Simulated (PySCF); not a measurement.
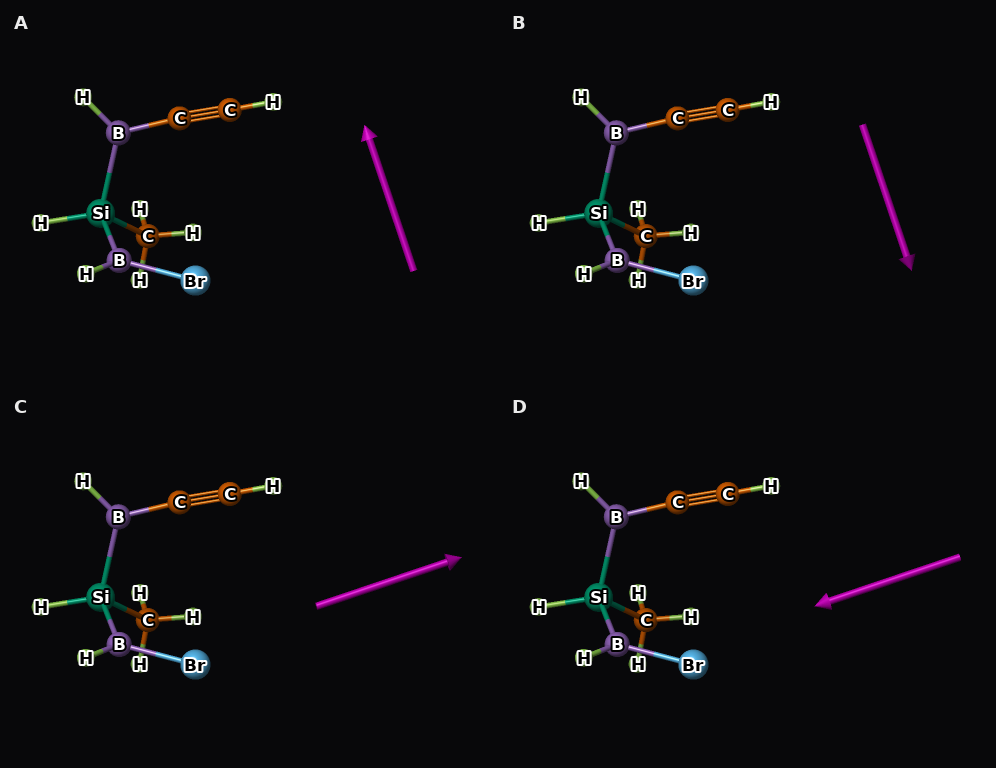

The same molecule four times, each with an arrow. The computed structure is the end point of a GFN2-xTB optimisation. No frequency run is at hand to confirm it as a minimum. Properties computed with B3LYP/pcJ-1 (pcSseg-1 on Br), gas phase (PySCF 2.14.0).

Question: Which arrow points along the dipole moment, from the negative to the positive end?

Answer: C. The dipole moment is 1.08 D.

The geometry is semi-empirical. Around B, Br, Si such bond lengths and angles can be off by a tenth of an ångström or more and by several degrees, and values that hang on the shape move with them.

The PySCF run behind this (14 atoms in its input) needed 3.2 min of wall time on one thread of Arm Neoverse N1, with a peak memory of 1.1 GiB. The host was shared with other jobs, which can slow a run.
